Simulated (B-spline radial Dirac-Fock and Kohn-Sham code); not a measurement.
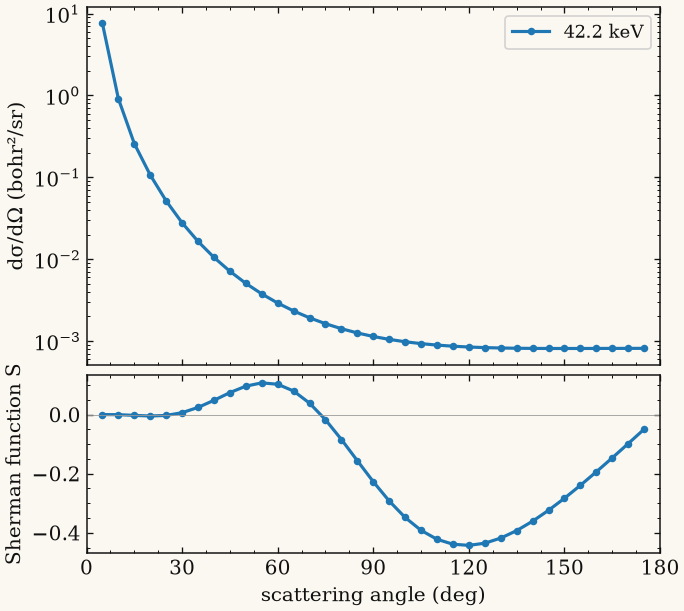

Figure. Differential cross section for elastic electron scattering and the Sherman function against angle at 42.2 keV, computed at the marked angles. It refers to the protactinium atom. Computed with a B-spline radial code: Dirac partial waves in the static Dirac–Fock field with Furness–McCarthy exchange, no polarisation or absorption.

What can be read from it?

At 42.2 keV the cross section is 7.58 bohr²/sr at 5°, 0.0011 at 90° and 8.2 × 10⁻⁴ at 175°, without a marked minimum on this grid; among the marked angles the Sherman function is largest in size at 120° (−0.44); the integral is 1.92 bohr².
